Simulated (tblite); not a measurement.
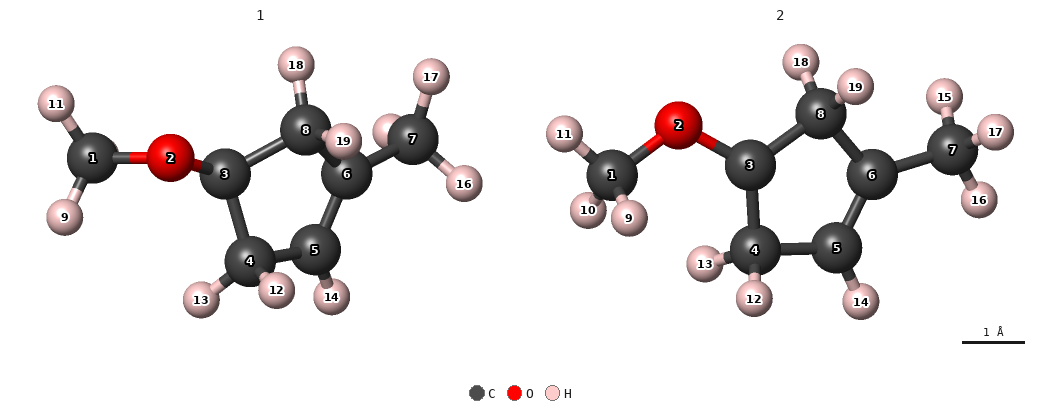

Two geometries of C7H11O (multiplicity 2), drawn at one scale. One is the start of a relaxation, the other its converged end. Style: ball-and-stick. Shown at a tilt.

All numbers below come from tblite 0.8.0, GFN2-xTB geometry optimisation, gas phase. 

Q: Which one is relaxed?

A: Structure 2 is the relaxed one. After 133 geometry steps the energy has fallen by 93.0 kJ/mol. The largest move after the best rigid fit is that of H17, 1.35 Å. By element the largest moves are H 1.35 Å, O 0.82 Å, C 0.50 Å. Among the contacts that change: C1–H11 1.117 → 1.089 Å, C7–H15 1.110 → 1.089 Å, C5–H14 1.094 → 1.077 Å, C6–C7 1.506 → 1.490 Å. Among the angles between lasting bonds that change: C1–O2–C3 106.5° → 116.6°, C4–C3–C8 102.7° → 110.8°, O2–C3–C4 117.0° → 125.0°. Groups turn about C6–C7 by about 60°, C1–O2 by about 55°. Cost: 0.91 s on 1 thread of Arm Neoverse V1, on a shared host.
